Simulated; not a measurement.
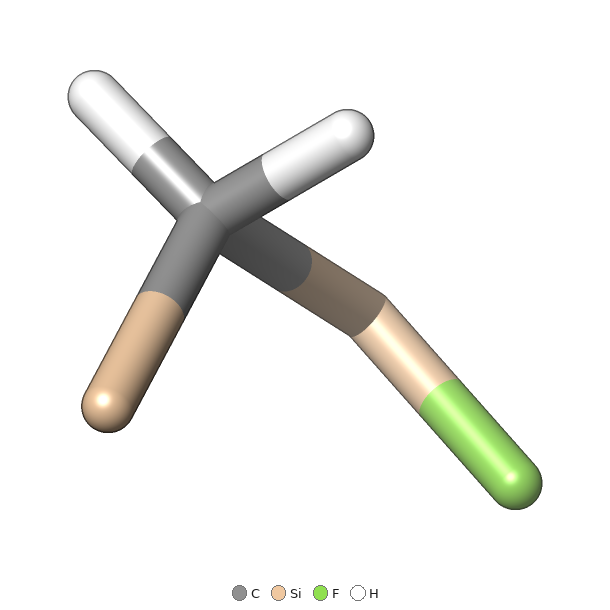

Charge +1, singlet. The geometry was computed by an optimisation with PBE0-D4/def2-TZVP. No frequency run is at hand to confirm it as a minimum. Properties computed with RKS PBE0-D4/def2-TZVPP.

Predict the main results.

The species is CH₂FSi₂⁺.
- HOMO energy (Kohn–Sham orbital): −12.20 eV
- LUMO energy (Kohn–Sham orbital): −8.49 eV
- HOMO–LUMO gap: 3.71 eV

The PBE0-D4/def2-TZVPP run behind this (6 atoms in its input) needed 2.7 s of wall time on 2 threads of Arm Neoverse V2. The host was shared with other jobs. The program was a development build.
